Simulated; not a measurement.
# NaCl (001) on Pt(100): work function and capacitance

Aim: how a film of NaCl (001) changes the work function of Pt(100), and how thick it looks to a field.

Calculated with an electronic-structure code; plane-wave DFT, LDA, built-in PAW.

## 1. Starting point

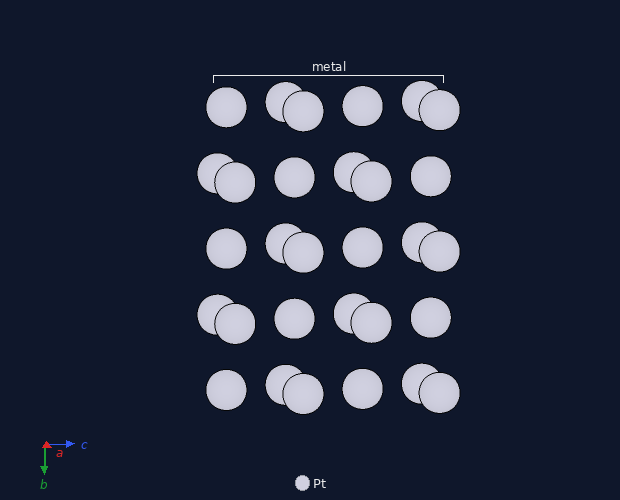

The cell as given, from the side, with the c axis across the page (platinum light grey). 1×2×1 cells are drawn. Some periodic images of atoms are drawn too.

The cell holds 8 atoms: 8 Pt. Cell: a = 3.988 Å, b = 3.988 Å, c = 23.800 Å, α = 90.0°, β = 90.0°, γ = 90.0°. Vacuum lies along c.

## 2. The bare metal

The metal alone, strained to the film's lattice, gives the work function from which the change is counted. The dipole correction removes the false field that a one-sided slab makes across the periodic vacuum, so each face gets a flat vacuum level of its own.

Contents of input.yaml:

```yaml
crystal:
  lattice:
    - [3.98808225, 0.0, 0.0]
    - [0.0, 3.98808225, 0.0]
    - [0.0, 0.0, 23.7995579779]
  atoms:
    - { symbol: Pt, position: [0.0, 0.5, 0.3781582838] }
    - { symbol: Pt, position: [0.5, 0.0, 0.3781582838] }
    - { symbol: Pt, position: [0.0, 0.0, 0.4593860946] }
    - { symbol: Pt, position: [0.5, 0.5, 0.4593860946] }
    - { symbol: Pt, position: [0.0, 0.5, 0.5406139054] }
    - { symbol: Pt, position: [0.5, 0.0, 0.5406139054] }
    - { symbol: Pt, position: [0.0, 0.0, 0.6218417162] }
    - { symbol: Pt, position: [0.5, 0.5, 0.6218417162] }
kpoints:
  mp_grid: { grid: [8, 8, 1] }
hamiltonian:
  xc: lda
scf:
  occupations: { method: fermi_dirac, width: 0.1 }
  convergence: { dr2_threshold: 1.0e-09 }
efield:
  axis: 3
  dipole_correction: true
  ramp_position: 0.97
  ramp_width: 0.06
relax:
  f_tol: 0.005
  max_steps: 90
  constraints: [{ sites: [0, 1, 2, 3] }]
output:
  write_potential: true
  write_density: true
  volumetric_format: npy
```

Launch:

```console
dft run input.yaml --threads 4 --pin off --max-ram 12288MiB --backend cpu --events-out ev --progress --plain --runs-dir out
```

Numbers of over 12 decimals in the logs are rounded to 6 here.

What it wrote:

```text
Engine: dft, aarch64-unknown-linux-gnu
Pseudopotentials: kind: paw
Pseudopotential: Pt, paw, valence charge 18, recommended cutoff 420 eV (normal), Pt.paw
Functional definition: SPW92
  exchange = slater_x
  correlation = pw_c
Crystal: 8 atoms, lattice volume = 378.527 Å³
Basis set: ecut = 420 eV, 7447 PW (Γ)
Bands: 87, of which v1, the nominal top of the filled ones, is band 72 counted from 1 (71 counted from 0)
Symmetry: 16 space group operations
k-points: 15 of 64
Non-local potential: Pt, projectors of the file, l = 0: 3, l = 1: 2, l = 2: 2, l = 3: 1
PAW form: soft (Blöchl's): semilocal exchange-correlation on the pseudo side does not see the compensation charge
PAW frozen core: Pt, regenerated for the run's functional, and the local potential with it (the file was generated under x = pbe(κ = 0.804, μ = 0.219515), c = pbe(β = 0.066725))
PAW one-centre angular grid: Pt, 590 points (default); XC on 64 Gauss nodes
Initial density: superposition of atomic densities (neutral atoms: chi_scale 0, normalization atom), corrected by the library's trained network
Initial wavefunctions: pseudopotential atomic-orbital guess
Functional: x = slater, c = lda
SCF iter   1: F=—  HF=-97954.949858 eV  |F-HF|=—  |Δ(HF+E_count)|=         —  Δρ=8.19e-3  dr2=1.12e0  ethr=1.77e-3  p=0.000 e·Å  D=4.07e-14 V/Å  ΔV_dip=-0.00 eV  dr2_dipole=1.75e-7  V_vac-E_F(+/−)=5.47/5.47 eV  ⟨swp⟩=7.3  Hψ=5482  notcnv=0  defer=25
efield: sawtooth ramp at fractional position 0.9700 (set: `efield.ramp_position`, or a place that a band, a saddle search or an elastic batch's reference lends), width 0.0600; the density the first Hamiltonian is built on has a dipole p = 0.000 e·Å; the dipole correction subtracts the counter field D = 4.07e-14 V/Å, which shifts the + side's vacuum level by -0.00 eV against the − side's; the planar-averaged density in the ramp window peaks in size at 6.3e-6 e/Å³
preconditioner: auto → LDOS  [metal: Δε(μ)=0.009 eV  Ē_g=7.013 eV  σ=0.100 eV  W_gap=0.02  n_scr=88 (ndim 8)  ℏωp=17.1 eV  f_vac=0.609  D(μ)=14.48/eV (n_scr^D=122)  β→1.0]
SCF iter   2: F=—  HF=-97954.902335 eV  |F-HF|=—  |Δ(HF+E_count)|=   4.75e-2  Δρ=5.35e-3  dr2=1.67e-1  ethr=7.75e-4  p=0.000 e·Å  D=9.10e-5 V/Å  ΔV_dip=-0.00 eV  dr2_dipole=9.12e-7  V_vac-E_F(+/−)=5.97/5.98 eV  ⟨swp⟩=2.1  Hψ=1955  notcnv=0  defer=61
SCF iter   3: F=—  HF=-97954.888081 eV  |F-HF|=—  |Δ(HF+E_count)|=   1.43e-2  Δρ=2.14e-3  dr2=1.30e-1  ethr=1.16e-4  p=-0.000 e·Å  D=-1.36e-4 V/Å  ΔV_dip=0.00 eV  dr2_dipole=3.54e-6  V_vac-E_F(+/−)=5.87/5.87 eV  ⟨swp⟩=2.1  Hψ=1975  notcnv=0  defer=61
SCF iter   4: F=—  HF=-97954.878064 eV  |F-HF|=—  |Δ(HF+E_count)|=   1.00e-2  Δρ=7.93e-4  dr2=3.80e-3  ethr=9.04e-5  p=0.000 e·Å  D=2.56e-5 V/Å  ΔV_dip=-0.00 eV  dr2_dipole=4.64e-9  V_vac-E_F(+/−)=6.00/6.00 eV  ⟨swp⟩=2.1  Hψ=1658  notcnv=0  defer=61
SCF iter   5: F=—  HF=-97954.877504 eV  |F-HF|=—  |Δ(HF+E_count)|=   5.60e-4  Δρ=3.03e-4  dr2=5.96e-4  ethr=2.64e-6  p=-0.000 e·Å  D=-2.06e-5 V/Å  ΔV_dip=0.00 eV  dr2_dipole=1.25e-7  V_vac-E_F(+/−)=5.99/5.99 eV  ⟨swp⟩=3.1  Hψ=2071  notcnv=0  defer=61
SCF iter   6: F=—  HF=-97954.877550 eV  |F-HF|=—  |Δ(HF+E_count)|=   4.61e-5  Δρ=5.79e-5  dr2=4.34e-5  ethr=4.14e-7  p=-0.000 e·Å  D=-1.64e-6 V/Å  ΔV_dip=0.00 eV  dr2_dipole=1.09e-8  V_vac-E_F(+/−)=5.99/5.99 eV  ⟨swp⟩=2.4  Hψ=1781  notcnv=0  defer=61
SCF iter   7: F=—  HF=-97954.877559 eV  |F-HF|=—  |Δ(HF+E_count)|=   9.21e-6  Δρ=2.86e-5  dr2=2.34e-6  ethr=3.02e-8  p=-0.000 e·Å  D=-1.30e-6 V/Å  ΔV_dip=0.00 eV  dr2_dipole=4.28e-10  V_vac-E_F(+/−)=5.99/5.99 eV  ⟨swp⟩=2.1  Hψ=1842  notcnv=0  defer=61
SCF iter   8: F=—  HF=-97954.878124 eV  |F-HF|=—  |Δ(HF+E_count)|=   5.65e-4  Δρ=6.92e-6  dr2=4.24e-7  ethr=1.63e-9  p=-0.000 e·Å  D=-2.60e-7 V/Å  ΔV_dip=0.00 eV  dr2_dipole=2.12e-11  V_vac-E_F(+/−)=5.99/5.99 eV  ⟨swp⟩=2.9  Hψ=2409  notcnv=0  defer=59
SCF iter   9: F=—  HF=-97954.878124 eV  |F-HF|=—  |Δ(HF+E_count)|=   1.51e-7  Δρ=2.08e-6  dr2=1.60e-8  ethr=2.94e-10  p=0.000 e·Å  D=7.75e-8 V/Å  ΔV_dip=-0.00 eV  dr2_dipole=1.53e-11  V_vac-E_F(+/−)=5.99/5.99 eV  ⟨swp⟩=2.0  Hψ=1832  notcnv=0  defer=59
SCF iter  10: F=—  HF=-97954.878124 eV  |F-HF|=—  |Δ(HF+E_count)|=   1.30e-8  Δρ=6.31e-7  dr2=1.84e-9  ethr=1.11e-11  p=-0.000 e·Å  D=-9.35e-8 V/Å  ΔV_dip=0.00 eV  dr2_dipole=7.23e-12  V_vac-E_F(+/−)=5.99/5.99 eV  ⟨swp⟩=2.5  Hψ=2420  notcnv=0  defer=59
SCF iter  11: F=-97954.878124 eV  HF=-97954.878124 eV  |F-HF|=4.66e-10  |Δ(HF+E_count)|=   8.47e-9  Δρ=1.85e-7  dr2=2.97e-10  ethr=1.00e-12  p=0.000 e·Å  D=1.48e-7 V/Å  ΔV_dip=-0.00 eV  dr2_dipole=2.67e-13  V_vac-E_F(+/−)=5.99/5.99 eV  ⟨swp⟩=9.0  Hψ=7800  notcnv=0
SCF 1 converged in 11 iterations: F = -97954.878124 eV  dr2 = 2.97e-10
  greatest PAW one-centre occupation: 1.000 electrons in one spin orbital (limit 2), on the Pt atom at site 3 (counted from 0), in its partial waves of l = 0
relax step   1: F+E_penalty+E_count = -97954.87812432 eV  Δ(F+E_penalty+E_count) = +0.000e0 eV  max|allowed force component| = 9.012e-1 eV/Å  Δτ_max = 0.0000 Å  (11 SCF iters, accepted)
Initial density: handed on by an earlier stage of this run
Initial wavefunctions: those handed on with the density
iter 1 solved again at ethr=2.87e-3 eV; its pass at ethr=3.10e-3 eV (dr2=4.14e0 eV) is discarded
SCF iter   1: F=—  HF=-97955.157609 eV  |F-HF|=—  |Δ(HF+E_count)|=         —  Δρ=1.41e-2  dr2=4.02e0  ethr=2.87e-3  p=0.000 e·Å  D=3.38e-7 V/Å  ΔV_dip=-0.00 eV  dr2_dipole=1.10e0  V_vac-E_F(+/−)=5.91/5.91 eV  ⟨swp⟩=1.1  Hψ=4835  notcnv=0  defer=40
efield: sawtooth ramp at fractional position 0.9700 (set: `efield.ramp_position`, or a place that a band, a saddle search or an elastic batch's reference lends), width 0.0600; the density the first Hamiltonian is built on has a dipole p = 0.000 e·Å; the dipole correction subtracts the counter field D = 3.38e-7 V/Å, which shifts the + side's vacuum level by -0.00 eV against the − side's; the planar-averaged density in the ramp window peaks in size at 2.7e-6 e/Å³
preconditioner: auto → LDOS  [metal: Δε(μ)=0.017 eV  Ē_g=7.314 eV  σ=0.100 eV  W_gap=0.04  n_scr=88 (ndim 8)  ℏωp=17.1 eV  f_vac=0.617  D(μ)=12.31/eV (n_scr^D=98)  β→1.0]
SCF iter   2: F=—  HF=-97955.093190 eV  |F-HF|=—  |Δ(HF+E_count)|=   6.44e-2  Δρ=5.47e-3  dr2=2.96e-1  ethr=2.79e-3  p=-0.017 e·Å  D=-8.14e-3 V/Å  ΔV_dip=0.19 eV  dr2_dipole=2.19e-2  V_vac-E_F(+/−)=6.16/5.97 eV  ⟨swp⟩=2.0  Hψ=1572  notcnv=0  defer=40
[...]
SCF iter   8: F=—  HF=-97955.060838 eV  |F-HF|=—  |Δ(HF+E_count)|=   1.41e-7  Δρ=3.04e-6  dr2=8.71e-8  ethr=4.27e-10  p=0.002 e·Å  D=1.01e-3 V/Å  ΔV_dip=-0.02 eV  dr2_dipole=1.07e-8  V_vac-E_F(+/−)=5.93/5.96 eV  ⟨swp⟩=1.8  Hψ=1649  notcnv=0  defer=55
SCF iter   9: F=—  HF=-97955.060839 eV  |F-HF|=—  |Δ(HF+E_count)|=   2.13e-8  Δρ=1.50e-6  dr2=1.91e-8  ethr=6.05e-11  p=0.002 e·Å  D=1.01e-3 V/Å  ΔV_dip=-0.02 eV  dr2_dipole=5.51e-10  V_vac-E_F(+/−)=5.93/5.96 eV  ⟨swp⟩=2.0  Hψ=1608  notcnv=0  defer=55
SCF iter  10: F=—  HF=-97955.060839 eV  |F-HF|=—  |Δ(HF+E_count)|=   6.18e-9  Δρ=5.77e-7  dr2=3.71e-9  ethr=1.33e-11  p=0.002 e·Å  D=1.01e-3 V/Å  ΔV_dip=-0.02 eV  dr2_dipole=1.65e-11  V_vac-E_F(+/−)=5.93/5.96 eV  ⟨swp⟩=2.2  Hψ=1768  notcnv=0  defer=55
SCF iter  11: F=-97955.060839 eV  HF=-97955.060839 eV  |F-HF|=4.51e-10  |Δ(HF+E_count)|=   1.44e-9  Δρ=2.40e-7  dr2=6.95e-10  ethr=1.00e-12  p=0.002 e·Å  D=1.01e-3 V/Å  ΔV_dip=-0.02 eV  dr2_dipole=2.14e-11  V_vac-E_F(+/−)=5.93/5.96 eV  ⟨swp⟩=9.0  Hψ=8090  notcnv=0
SCF 3 converged in 11 iterations: F = -97955.060839 eV  dr2 = 6.95e-10
relax step   3: F+E_penalty+E_count = -97955.06083851 eV  Δ(F+E_penalty+E_count) = -2.061e-2 eV  max|allowed force component| = 1.105e-2 eV/Å  Δτ_max = 0.0470 Å  (11 SCF iters, accepted)
SCF iter   1: F=—  HF=-97955.060408 eV  |F-HF|=—  |Δ(HF+E_count)|=         —  Δρ=2.83e-4  dr2=4.90e-4  ethr=1.47e-6  p=0.002 e·Å  D=1.01e-3 V/Å  ΔV_dip=-0.02 eV  dr2_dipole=1.05e-4  V_vac-E_F(+/−)=5.93/5.96 eV  ⟨swp⟩=2.4  Hψ=2478  notcnv=0  defer=55
efield: sawtooth ramp at fractional position 0.9700 (set: `efield.ramp_position`, or a place that a band, a saddle search or an elastic batch's reference lends), width 0.0600; the density the first Hamiltonian is built on has a dipole p = 0.002 e·Å; the dipole correction subtracts the counter field D = 1.01e-3 V/Å, which shifts the + side's vacuum level by -0.02 eV against the − side's; the planar-averaged density in the ramp window peaks in size at 1.9e-6 e/Å³
preconditioner: auto → LDOS  [metal: Δε(μ)=0.015 eV  Ē_g=7.334 eV  σ=0.100 eV  W_gap=0.04  n_scr=88 (ndim 8)  ℏωp=17.1 eV  f_vac=0.618  D(μ)=12.81/eV (n_scr^D=114)  β→1.0]
SCF iter   2: F=—  HF=-97955.060387 eV  |F-HF|=—  |Δ(HF+E_count)|=   2.10e-5  Δρ=1.11e-4  dr2=1.23e-4  ethr=3.40e-7  p=0.002 e·Å  D=1.17e-3 V/Å  ΔV_dip=-0.03 eV  dr2_dipole=1.45e-5  V_vac-E_F(+/−)=5.93/5.96 eV  ⟨swp⟩=2.0  Hψ=2128  notcnv=0  defer=55
SCF iter   3: F=—  HF=-97955.060363 eV  |F-HF|=—  |Δ(HF+E_count)|=   2.43e-5  Δρ=5.13e-5  dr2=1.81e-5  ethr=8.53e-8  p=0.002 e·Å  D=9.54e-4 V/Å  ΔV_dip=-0.02 eV  dr2_dipole=3.81e-9  V_vac-E_F(+/−)=5.93/5.96 eV  ⟨swp⟩=2.1  Hψ=1914  notcnv=0  defer=55
SCF iter   4: F=—  HF=-97955.060363 eV  |F-HF|=—  |Δ(HF+E_count)|=   5.51e-7  Δρ=1.07e-5  dr2=6.58e-7  ethr=1.26e-8  p=0.002 e·Å  D=9.96e-4 V/Å  ΔV_dip=-0.02 eV  dr2_dipole=2.99e-9  V_vac-E_F(+/−)=5.93/5.96 eV  ⟨swp⟩=2.7  Hψ=2045  notcnv=0  defer=55
SCF iter   5: F=—  HF=-97955.060908 eV  |F-HF|=—  |Δ(HF+E_count)|=   5.45e-4  Δρ=4.52e-6  dr2=1.69e-7  ethr=4.57e-10  p=0.002 e·Å  D=1.01e-3 V/Å  ΔV_dip=-0.02 eV  dr2_dipole=5.42e-11  V_vac-E_F(+/−)=5.93/5.96 eV  ⟨swp⟩=2.1  Hψ=2093  notcnv=0  defer=55
SCF iter   6: F=—  HF=-97955.060908 eV  |F-HF|=—  |Δ(HF+E_count)|=   3.89e-8  Δρ=2.40e-6  dr2=7.95e-8  ethr=1.17e-10  p=0.002 e·Å  D=1.01e-3 V/Å  ΔV_dip=-0.02 eV  dr2_dipole=1.30e-10  V_vac-E_F(+/−)=5.93/5.96 eV  ⟨swp⟩=1.5  Hψ=1504  notcnv=0  defer=55
SCF iter   7: F=—  HF=-97955.060908 eV  |F-HF|=—  |Δ(HF+E_count)|=   1.23e-8  Δρ=9.87e-7  dr2=1.19e-8  ethr=5.52e-11  p=0.002 e·Å  D=1.01e-3 V/Å  ΔV_dip=-0.02 eV  dr2_dipole=7.95e-11  V_vac-E_F(+/−)=5.93/5.96 eV  ⟨swp⟩=1.2  Hψ=1318  notcnv=0  defer=55
SCF iter   8: F=-97955.060908 eV  HF=-97955.060908 eV  |F-HF|=5.24e-10  |Δ(HF+E_count)|=   3.19e-9  Δρ=2.88e-7  dr2=5.10e-10  ethr=1.00e-12  p=0.002 e·Å  D=1.01e-3 V/Å  ΔV_dip=-0.02 eV  dr2_dipole=2.89e-12  V_vac-E_F(+/−)=5.93/5.96 eV  ⟨swp⟩=7.9  Hψ=8742  notcnv=0
SCF 4 converged in 8 iterations: F = -97955.060908 eV  dr2 = 5.10e-10
relax step   4: F+E_penalty+E_count = -97955.06090835 eV  Δ(F+E_penalty+E_count) = -6.983e-5 eV  max|allowed force component| = 2.735e-4 eV/Å  Δτ_max = 0.0038 Å  (8 SCF iters, accepted)
NSCF: frozen V_eff on 15 k-points
the band table was solved once a step of the walk had ended and its energy, with any forces and stress, was formed, with the checks that follow a solve (6589 applications of the Hamiltonian). They found nothing against the state; the energy, forces and stress were not computed again (output.eigenvalues in the input reference)
WARN: The output density's exchange-correlation potential varies sharply where the density is thin. Do not read a vacuum level from v_tot or v_xc, or from such a field of the output density. On a cell that repeats whose density bears no net charge and no dipole along the vacuum's axis use v_es (v_loc + v_h of the components); under efield.dipole_correction with no amplitude use v_es + v_field, which holds any externa [...]
SCF converged after 8 iterations
Free energy (F): -97955.060908 eV
Harris-Foulkes:  -97955.060908 eV  (|F-HF|=5.24e-10)
Internal energy: -97954.645591 eV  (E = F + TS)
E sigma→0 (E₀):  -97954.853250 eV
Entropy (-TS):   -0.415317 eV (-51.915 meV/atom)
Fermi energy:    3.268696 eV
Dipole field:    D = 0.001004 V/Å  (p = 0.002101 e·Å, saw-weighted, corrected)
Work function:   Φ+ = 5.9328 eV   Φ− = 5.9567 eV
Levels:          The Fermi level and band energies are counted from a zero that moves with the ramp; work functions are not
--- Per-component energies (eV) ---
  E_band       = -3881.284052
  E_kinetic    = 5098.559504
  E_local      = -236348.987491  (includes V_loc(G=0)·N_el)
  E_nonlocal   = 1659.140742
  E_hartree    = 115241.037422
  E_xc         = -2075.060410
  E_vxc        = -2411.386848  (∫ρ·V_xc dr)
  E_paw        = -73422.217848  (= ΣΔE_a)
  E_vpaw       = -2360.697057  (= ΣTr[D̂ρ^β])
  E_aug_tail   = 0.001363  (compensation charges beyond the density's cutoff)
  E_efield     = 0.000001  (sawtooth field / dipole correction)
  E_vefield    = 0.010992  (∫n·V_field dr)
  E_ewald      = 91889.170169
  E_core_change = 3.710956  (= ΣΔE_core)
  E_smearing   = -0.415317  (= −TS)
  E_closure    = 0.000000  (closes the sum)
  Σ components = -97955.060908   (vs F -97955.060908, Δ=0.00e0)
--- Forces (eV/Å), atoms counted from 1 ---
  atom   1  Pt    -0.00000000    -0.00000000     0.84929441
  atom   2  Pt    -0.00000000     0.00000000     0.84929441
  atom   3  Pt    -0.00000000     0.00000000    -0.84925762
  atom   4  Pt    -0.00000000     0.00000000    -0.84925762
  atom   5  Pt     0.00000000     0.00000000     0.00023516
  atom   6  Pt     0.00000000     0.00000000     0.00023516
  atom   7  Pt     0.00000000    -0.00000000    -0.00027347
  atom   8  Pt     0.00000000    -0.00000000    -0.00027347
  max |Σ_I F_I| component: 3.06e-6 eV/Å
--- Band table (eV; the first three rows and the last of 15) ---
  k-point 0: bands = [... 68 lower, 3.3604, 3.3702, 3.4802, 3.5152, 3.5152, 3.7603, 3.9710, 4.1708, ... 11 higher]
  k-point 1: bands = [... 68 lower, 3.0064, 3.2098, 3.2358, 3.2650, 3.5114, 3.6458, 3.8999, 4.3627, ... 11 higher]
  k-point 2: bands = [... 68 lower, 2.7414, 2.7610, 2.8047, 3.0756, 3.4757, 3.5036, 3.6401, 3.6499, ... 11 higher]
  k-point 14: bands = [... 68 lower, 3.3367, 3.3367, 3.3597, 3.3597, 4.2855, 4.2855, 4.3091, 4.3091, ... 11 higher]
--- Relaxed structure (4 steps of the walk, 4 accepted, 0 SCFs on fresh bases) ---
  F+E_penalty+E_count = -97955.06090835 eV   max|allowed force component| = 2.735e-4 eV/Å
  atoms:
    - { symbol: Pt, position: [0.0, 0.5, 0.378158] }
    - { symbol: Pt, position: [0.5, 0.0, 0.378158] }
    - { symbol: Pt, position: [0.0, 0.0, 0.459386] }
    - { symbol: Pt, position: [0.5, 0.5, 0.459386] }
    - { symbol: Pt, position: [0, 0.5, 0.536760] }
    - { symbol: Pt, position: [0.5, 0, 0.536760] }
    - { symbol: Pt, position: [0, 0, 0.612923] }
    - { symbol: Pt, position: [0.5, 0.5, 0.612923] }
```

Elapsed: 51 s, on 4 threads of Arm Neoverse V1, shared host; peak memory 1 GiB.

Step by step:

```
step  energy less that of the first step (eV)  largest force component (eV/Å)
   1                                   0.0000                          0.9012
   2                                  -0.1621                          0.5449
   3                                  -0.1827                          0.0111
   4                                  -0.1828                          0.0003
```

The run keeps the 16 symmetry operations that it works with, so distortions that break them were not tested.

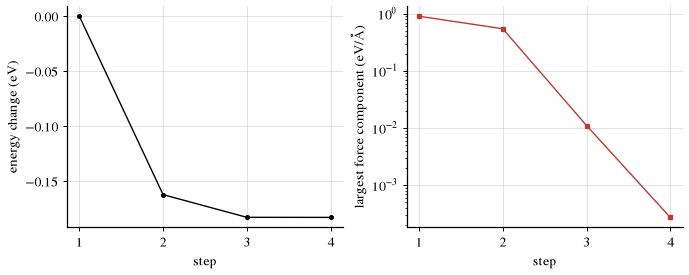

Energy and largest force along the relaxation.

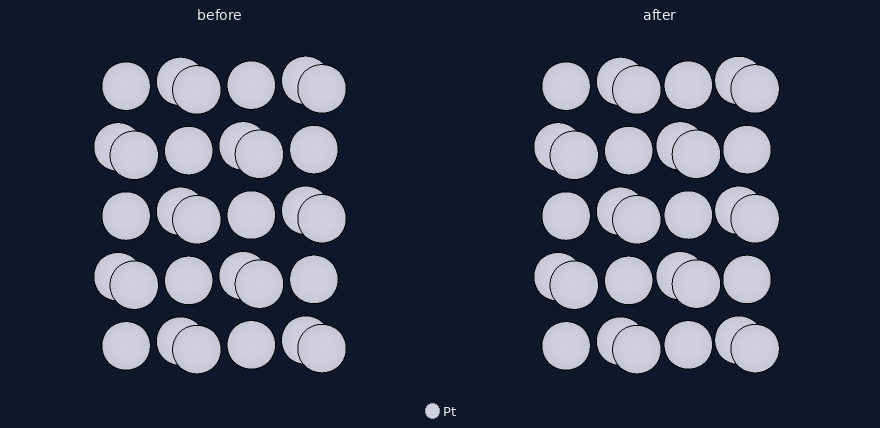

Before and after, at one scale.

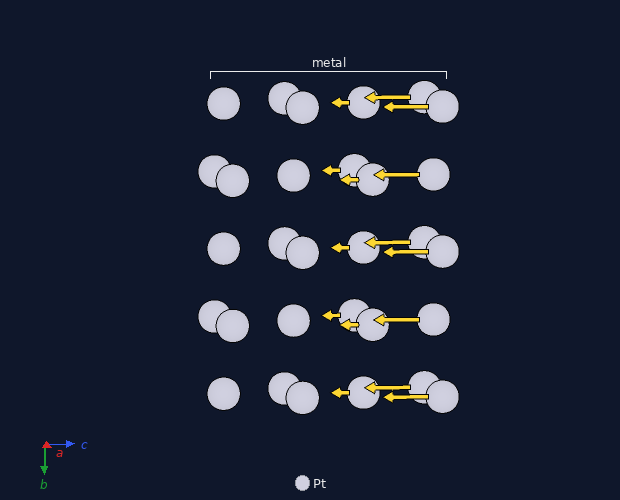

Displacements in the relaxation, exaggerated; the longest in the cell stands for 0.21 Å. 1×2×1 cells are drawn. Some periodic images of atoms are drawn too.

The atoms that moved most (Å):

```
atom     dx     dy      dz  length
 Pt7  0.000  0.000  -0.212   0.212
 Pt8  0.000  0.000  -0.212   0.212
 Pt5  0.000  0.000  -0.092   0.092
 Pt6  0.000  0.000  -0.092   0.092
```

Numbers from this step:

| Item | Value |
| --- | --- |
| energy at zero smearing | -97954.8532 eV |
| work function, upper face | 5.933 eV |
| work function, lower face | 5.957 eV |
| dipole along the normal | 0.002101 e·Å |
| step between the vacuum levels | -0.02390 eV |

Running mean over 1.933 and then 2.82 Å of the planar mean; the ramp of the sawtooth is left out. Table of electron's electrostatic potential energy less the Fermi level by z:

```csv
z (Å),electron's electrostatic potential energy less the Fermi level (eV)
3,5.96
4,5.96
5,5.94
6,5.69
7,3.06
8,-2.59
9,-8.31
10,-11.3
11,-12.1
12,-12.5
13,-12.6
14,-11.4
15,-6.59
16,-0.234
17,4.61
18,5.85
19,5.93
20,5.93
```

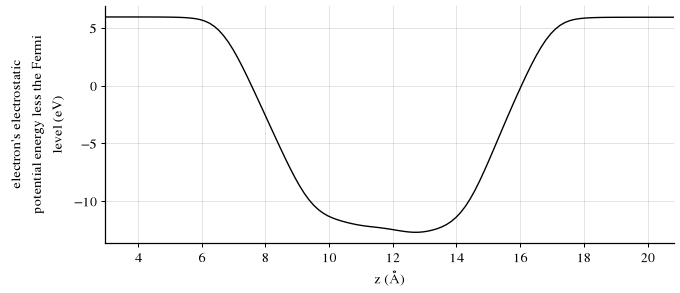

Electron's electrostatic potential energy less the Fermi level against z.

The relaxation took 4 steps and lowered the energy by 0.18 eV; the largest force on the free atoms ends at 2.7e-4 eV/Å.

The work function of the upper face is 5.93 eV.

[end of part 1 of 7]

[Logs are printed without paths, hosts, clocks, repeated set-up lines and the standing remarks that a program may print on its own settings, such as how far it seeks lower states.]

[Hosts, paths, dates, database ids (printed as entryN), source tags and the programs' standing remarks are cut or masked in the printed files.]

[Maps of the electrostatic potential energy from the program leave out the sawtooth potential of an applied field or a dipole correction, so their vacuum need not be flat; planar profiles and work functions include it.]
